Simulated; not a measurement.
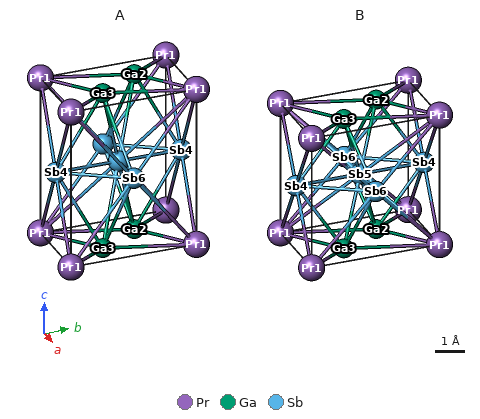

Two geometries of crystalline PrGa₂Sb₃ (a generated structure, set up in P6/mmm) (coarse preliminary run), drawn at one scale. One is the start of a relaxation, the other its converged end. The picture is a ball-and-stick view of the cell of the calculation, seen slightly off an axis.

Method: DFT PBE, scalar-relativistic, plane waves, PAW; 4f electrons in the core of a trivalent norm-conserving potential. Settings: plane-wave cutoff 660 eV; k-point mesh 3 × 3 × 4; occupations gaussian; smearing width 0.1 eV; no spin polarisation; cell and atoms relaxed; force threshold 0.04 eV/Å; at most 70 steps.

Which one is relaxed?

Answer. Structure A is the relaxed one. The energy falls by 0.752 eV per cell of the calculation in 6 accepted moves (7 points after the start). All forces vanish by symmetry, so only the cell relaxes. Pressure: 8.00 GPa at the start and 0.05 GPa at the end. At 1 point the geometry stayed and the basis and grid were re-selected for the new cell (energy shift of 6.7 meV per cell of the calculation at most each time). No atom moves by more than 0.005 Å relative to the cell. The volume changes by +15.2 %, with a = b 6.019 → 5.904 Å (−1.9 %), c 4.727 → 5.661 Å (+19.8 %). Near-neighbour distances that change, for instance: Ga2–Sb4 2.933 → 3.304 Å, Pr1–Sb4 3.827 → 4.090 Å, Pr1–Ga2 3.475 → 3.408 Å, Sb4–Sb5 3.009 → 2.952 Å. The space group stays P6/mmm (No. 191). Cost: 85 s on 1 thread of Arm Neoverse V1 (shared host), peak memory 0.55 GiB.
